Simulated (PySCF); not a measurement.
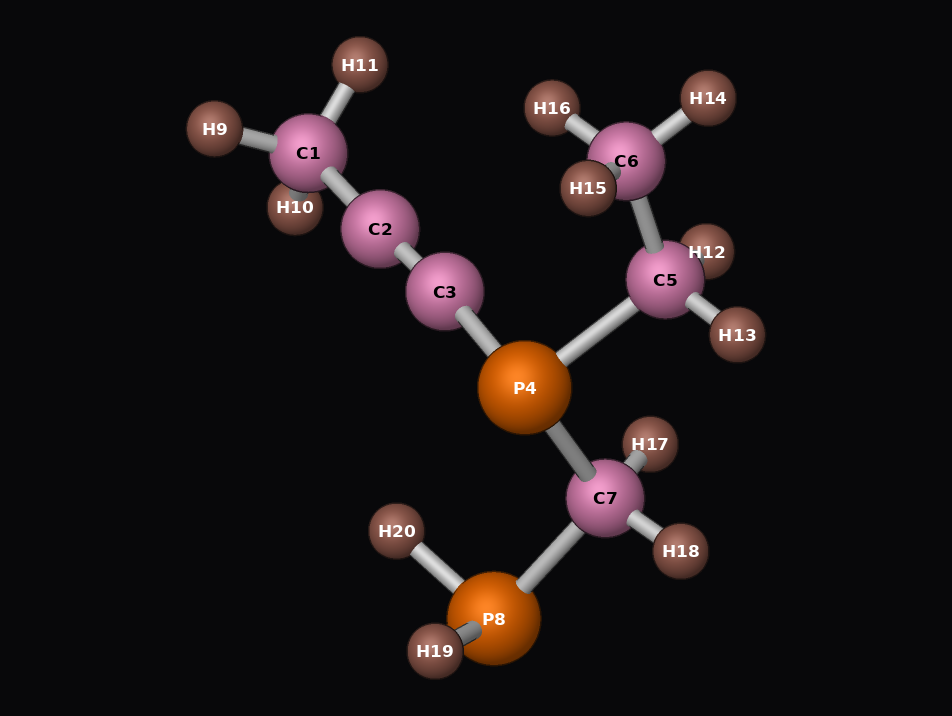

The computed structure is the end point of a GFN2-xTB optimisation. No frequency run is at hand to confirm it as a minimum. Properties computed with GIAO PBE0/pcSseg-1 NMR shielding, non-relativistic, gas phase (PySCF 2.14.0). Principal shieldings σ11 ≤ σ22 ≤ σ33, span Ω = σ33 − σ11, skew κ = 3(σiso − σ22)/Ω.

Which P atom has the most anisotropic shielding?

P8, with a span of 164 ppm.

Give the shielding tensors of the P atoms.

```tsv
atom	σ11	σ22	σ33	σiso	Ω	κ
P4	325.2	381.1	405.3	370.5	80.1	−0.39
P8	425.8	472.5	589.4	495.9	163.6	0.43
```

Shieldings and span in ppm.

The geometry is semi-empirical. Around P such bond lengths and angles can be off by a tenth of an ångström or more and by several degrees, and values that hang on the shape move with them.

The PBE0/pcSseg-1 NMR shielding run behind this (20 atoms in its input) needed 38 s (wall time) on one thread of Arm Neoverse V1, with a peak memory of 1 GiB. The host was shared, so the time is rough.
